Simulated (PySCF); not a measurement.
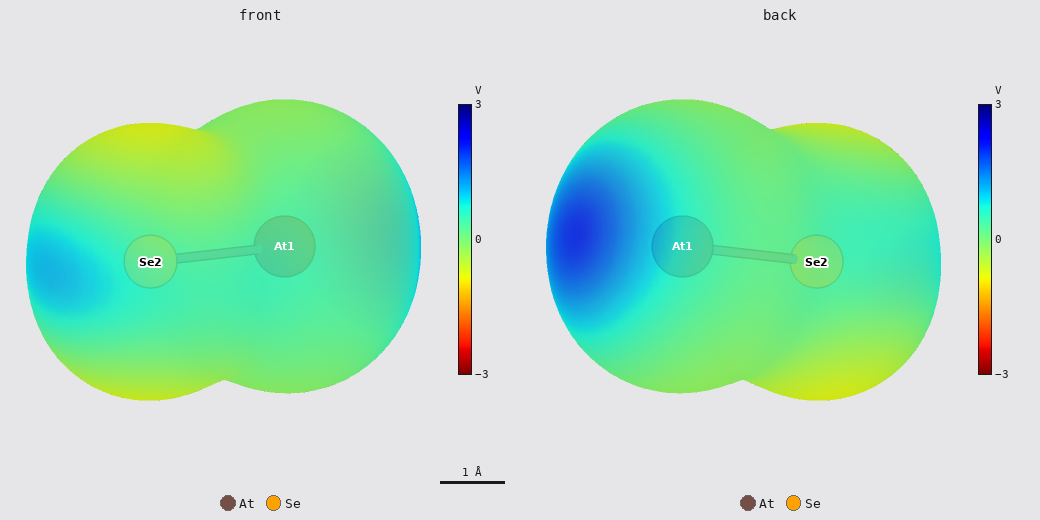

*AtSe (doublet). The electrostatic potential painted on the density surface at 0.002 e/bohr³, seen from the front and from behind; the colour scale runs from red (negative) to blue (positive).*

Core potentials replace the inner electrons of At.

Theory: PBE0/cc-pVDZ(-PP), non-relativistic Hamiltonian with scalar-relativistic core potentials where named, at a bond length of 2.571 Å in PySCF.

```yaml
atoms:
  - { symbol: At, position_ang: [0.0000, 0.0000, -0.7087] }
  - { symbol: Se, position_ang: [0.0000, 0.0000, 1.8623] }
```

Q: Which sites attract a positive test charge, and which a negative one?

A: A positive charge is drawn to the negative regions and a negative charge to the positive ones. The most negative region (about −0.8 V) lies over Se2, the most positive (about +2.1 V) over At1.
